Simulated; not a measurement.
**Single-point calculation, with input and output: Mo3N4**

- system: Mo3N4 (Pm-3m, 7 atoms in the cell)
- method: DFT PBE, scalar-relativistic, plane waves, PAW, no spin polarisation

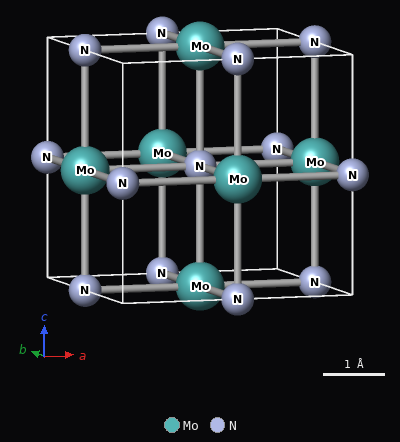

Figure 1. The input geometry (ball-and-stick view of the cell of the calculation, seen slightly off an axis). An atom can appear more than once, as a periodic image.

The input:
```yaml
crystal:
  lattice:
    - [4.0192176623, 0.0, 0.0]
    - [0.0, 4.0192176623, 0.0]
    - [0.0, 0.0, 4.0192176623]
  atoms:
    - { symbol: Mo, position: [0.5, 0.5, 0.0] }
    - { symbol: Mo, position: [0.0, 0.5, 0.5] }
    - { symbol: Mo, position: [0.5, 0.0, 0.5] }
    - { symbol: "N", position: [0.5, 0.5, 0.5] }
    - { symbol: "N", position: [0.5, 0.0, 0.0] }
    - { symbol: "N", position: [0.0, 0.5, 0.0] }
    - { symbol: "N", position: [0.0, 0.0, 0.5] }
basis:
  ecutwfc: 420
kpoints:
  mp_grid: { grid: [4, 4, 4] }
hamiltonian:
  xc: pbe
scf:
  occupations: { method: gaussian, width: 0.1 }
output:
  forces: true
  stress: true
  eigenvalues: true
```

Hardware: 4 threads of Intel Xeon (Granite Rapids), 32 GiB of memory available, shared host.

Run as:
```bash
dft run input.yaml --threads 4 --pin off --max-ram 12288MiB --backend cpu --events-out ev --progress --plain --runs-dir out
```

What the program printed:
```
Engine: dft, x86_64-unknown-linux-gnu
Pseudopotentials: kind: paw
Pseudopotential: Mo, paw, valence charge 14, recommended cutoff 420 eV (normal), Mo.paw
Pseudopotential: N, paw, valence charge 5, recommended cutoff 420 eV (normal), N.paw
Functional definition: PBE
  parameter kappa = 0.804
  parameter beta = 0.06672455060314922
  exchange = pbe_x(kappa = kappa, mu = beta*pi^2/3)
  correlation = pbe_c(beta = beta)
Crystal: 7 atoms, lattice volume = 64.927 Å³
Basis set: ecut = 420 eV, 1309 PW (Γ), exchange–correlation on 54×54×54 points (8 copies of the dense FFT grid, shifted against one another)
Bands: 38, of which v1, the nominal top of the filled ones, is band 31 counted from 1 (30 counted from 0)
Symmetry: 48 space group operations
Space group: Pm-3m (ITA 221), of the structure as read, at distance tolerance 4.0e-5 Å
k-points: 10 of 64
Non-local potential: Mo, projectors of the file, l = 0: 3, l = 1: 2, l = 2: 2, l = 3: 1
Non-local potential: N, projectors of the file, l = 0: 2, l = 1: 2, l = 2: 1
PAW form: soft (Blöchl's): semilocal exchange-correlation on the pseudo side does not see the compensation charge
PAW one-centre angular grid: Mo, 590 points (default); XC on 64 Gauss nodes
PAW one-centre angular grid: N, 110 points (default); XC on 64 Gauss nodes
Initial density: superposition of atomic densities (neutral atoms: chi_scale 0, normalization atom), corrected by the library's trained network
Initial wavefunctions: pseudopotential atomic-orbital guess
Functional: x = pbe(κ = 0.804, μ = 0.2195149727645171), c = pbe(β = 0.06672455060314922)
SCF iter   1: F=—  HF=-16403.412835 eV  |F-HF|=—  |Δ(HF+E_count)|=         —  Δρ=1.53e-2  dr2=1.93e-1  ethr=1.77e-3  ⟨swp⟩=6.7  Hψ=1530  notcnv=0
preconditioner: auto → LDOS  [insulator: Δε(μ)=0.187 eV  Ē_g=9.235 eV  σ=0.100 eV  W_gap=0.66  n_scr=18 (ndim 8)  ℏωp=28.4 eV  f_vac=0.014  D(μ)=3.21/eV (n_scr^D=26)  ε∞_Penn≈10.5  β→1.0]
SCF iter   2: F=—  HF=-16403.412215 eV  |F-HF|=—  |Δ(HF+E_count)|=   6.20e-4  Δρ=1.58e-2  dr2=1.80e-1  ethr=3.11e-4  ⟨swp⟩=2.0  Hψ=705  notcnv=0  defer=9
SCF iter   3: F=—  HF=-16403.378469 eV  |F-HF|=—  |Δ(HF+E_count)|=   3.37e-2  Δρ=7.59e-4  dr2=2.97e-4  ethr=2.90e-4  ⟨swp⟩=2.0  Hψ=603  notcnv=0  defer=9
SCF iter   4: F=—  HF=-16403.378539 eV  |F-HF|=—  |Δ(HF+E_count)|=   6.97e-5  Δρ=1.80e-4  dr2=2.06e-5  ethr=4.79e-7  ⟨swp⟩=2.3  Hψ=655  notcnv=0  defer=4
SCF iter   5: F=—  HF=-16403.378757 eV  |F-HF|=—  |Δ(HF+E_count)|=   2.19e-4  Δρ=8.07e-5  dr2=4.31e-6  ethr=3.33e-8  ⟨swp⟩=2.0  Hψ=656  notcnv=0  defer=4
SCF iter   6: F=-16403.378757 eV  HF=-16403.378757 eV  |F-HF|=7.56e-9  |Δ(HF+E_count)|=   2.27e-7  Δρ=9.23e-6  dr2=2.39e-8  ethr=1.61e-10  ⟨swp⟩=10.4  Hψ=1962  notcnv=0
SCF 1 converged in 6 iterations: F = -16403.378757 eV  dr2 = 2.39e-8
  greatest PAW one-centre occupation: 0.998 electrons in one spin orbital (limit 2), on the Mo atom at site 1 (counted from 0), in its partial waves of l = 0
SCF converged after 6 iterations
Free energy (F): -16403.378757 eV
Harris-Foulkes:  -16403.378757 eV  (|F-HF|=7.56e-9)
Internal energy: -16403.359096 eV  (E = F + TS)
E sigma→0 (E₀):  -16403.368926 eV
Entropy (-TS):   -0.019662 eV (-2.809 meV/atom)
Fermi energy:    20.776923 eV
--- Per-component energies (eV) ---
  E_band       = -48.429830
  E_kinetic    = 1883.955652
  E_local      = -3226.210586  (includes V_loc(G=0)·N_el)
  E_nonlocal   = 612.265694
  E_hartree    = 1099.217399
  E_xc         = -801.040560
  E_vxc        = -1006.684952  (∫ρ·V_xc dr)
  E_paw        = -10114.640682  (= ΣΔE_a)
  E_vpaw       = -510.191701  (= ΣTr[D̂ρ^β])
  E_aug_tail   = 0.000548  (compensation charges beyond the density's cutoff)
  E_ewald      = -5856.906561
  E_smearing   = -0.019662  (= −TS)
  E_closure    = 0.000000  (closes the sum)
  Σ components = -16403.378757   (vs F -16403.378757, Δ=0.00e0)
--- Forces (eV/Å), atoms counted from 1 ---
  atom   1  Mo     0.00000000     0.00000000     0.00000000
  atom   2  Mo    -0.00000000    -0.00000000     0.00000000
  atom   3  Mo     0.00000000     0.00000000    -0.00000000
  atom   4  N     -0.00000000     0.00000000     0.00000000
  atom   5  N      0.00000000     0.00000000    -0.00000000
  atom   6  N      0.00000000    -0.00000000     0.00000000
  atom   7  N      0.00000000    -0.00000000    -0.00000000
  max |Σ_I F_I| component: 5.34e-29 eV/Å
--- Stress (GPa, compression-positive) ---
       58.019029       0.000000      -0.000000
        0.000000      58.019029       0.000000
        0.000000       0.000000      58.019029
  P = ⅓ Tr σ = 58.0190 GPa (580.190 kbar)
--- Band table (eV; the first three rows and the last of 10) ---
  k-point 0: bands = ["-41.9585", "-41.7082", "-41.7082", "-16.6559", "-16.6559", "-16.6559", "-15.9059", "-15.9059", "-15.9059", "-15.6719", "-15.6719", "-15.6719", "1.2656", "3.1593", "4.2065", "4.2065", "14.7048", "14.7048", "14.7048", "14.8419", "14.8419", "14.8419", "16.5442", "16.5442", "16.5442", "17.6027", "17.6027", "17.6027", "18.6078", "18.6078", "18.6078", "19.5611", "19.5611", "19.5611", "20.1076", "20.1076", "21.7249", "23.0304"]
  k-point 1: bands = ["-41.9268", "-41.7402", "-41.7078", "-16.5867", "-16.5867", "-16.5512", "-15.9349", "-15.9349", "-15.9285", "-15.8421", "-15.7181", "-15.7181", "1.7672", "3.5604", "4.3158", "4.7219", "13.1246", "14.1919", "14.1919", "14.3005", "14.5289", "14.5289", "15.0180", "15.2141", "17.0139", "17.0139", "17.5481", "17.6024", "17.6024", "18.4106", "18.4106", "19.1507", "20.2759", "21.2493", "21.2493", "22.7164", "22.7164", "22.8149"]
  k-point 2: bands = ["-41.8755", "-41.7919", "-41.7075", "-16.4992", "-16.4992", "-16.3387", "-16.1189", "-15.9908", "-15.9908", "-15.9509", "-15.7554", "-15.7554", "2.3561", "3.8756", "4.6149", "5.3536", "11.6005", "12.7084", "13.4656", "13.9547", "13.9547", "14.2047", "14.2047", "15.2252", "16.7480", "16.7480", "17.1527", "17.3640", "17.3640", "18.7257", "20.3823", "20.6988", "20.6988", "20.9319", "20.9319", "22.6455", "22.6455", "23.0073"]
  k-point 9: bands = ["-41.7901", "-41.7901", "-41.7901", "-17.3145", "-16.5024", "-16.5024", "-16.5024", "-15.7886", "-15.7886", "-15.5246", "-15.5246", "-15.5246", "4.6571", "6.2872", "6.2872", "6.2872", "10.1309", "10.1309", "10.1309", "11.3522", "12.4279", "12.4279", "12.4279", "12.8704", "12.8704", "12.8704", "17.6773", "17.6773", "21.5403", "21.5403", "21.5403", "22.5805", "22.5805", "22.5805", "23.2512", "23.2512", "23.5327", "27.5087"]
```

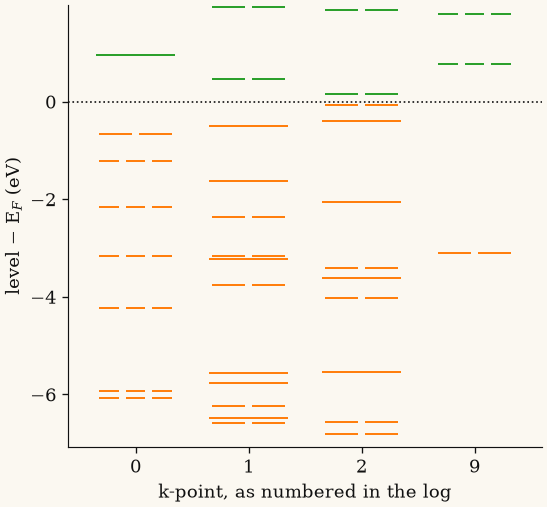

Figure 2. Kohn–Sham levels near the Fermi level (dotted) at the few k-points that the log prints; levels within 0.02 eV of each other stand side by side. The system is metallic on the full mesh.

Key numbers:

```tsv
quantity	value
outcome	converged
space group (tolerance 0.01 Å)	Pm-3m (221)
electrons treated	62
free energy	−16403.3788 eV
Fermi energy	20.777 eV
gap on the k-point mesh	none (metallic)
pressure	58.02 GPa
largest force (length of the vector)	under 0.001 eV/Å
wall time	0.75 s (CPU time 2.3 s)
peak memory	0.37 GiB
```

Notes:

The cell is under a pressure of 58 GPa at this level, so it is not at its equilibrium volume.
